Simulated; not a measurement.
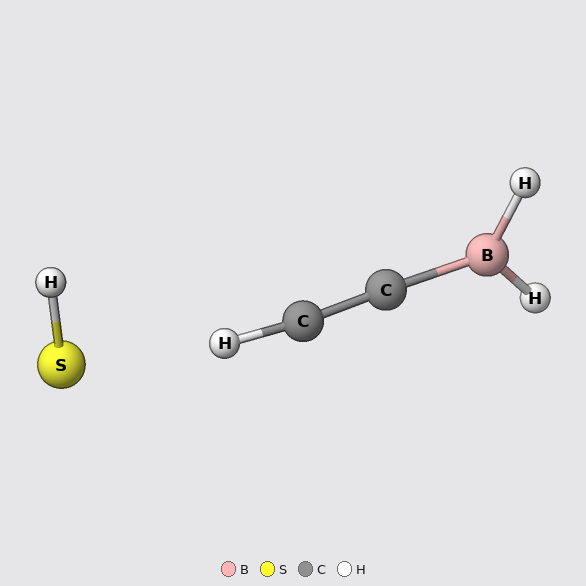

Ball-and-stick drawing of a structure. Every bond is drawn as one stick, whatever its order.

The species has charge −1 and is a spin singlet. Computed geometry: PBE-D4/def2-SVPD optimisation. No frequency run is at hand to confirm it as a minimum.

### Give the formula.

C2H4BS(-), 8 atoms: 2 carbon, 4 hydrogen, 1 boron and 1 sulfur. Judged by distances it falls into 2 fragments: C2H3B, HS.

### How many bonds of each kind are drawn?

2 B–H, 1 C–H, 1 C–B, 1 C–C, 1 S–H. Sticks follow a distance rule.

Cost: the calculation behind this (8 atoms in its input) took 2.3 min of wall time on 2 threads of Arm Neoverse N1. The host was shared, and the program was a development build.
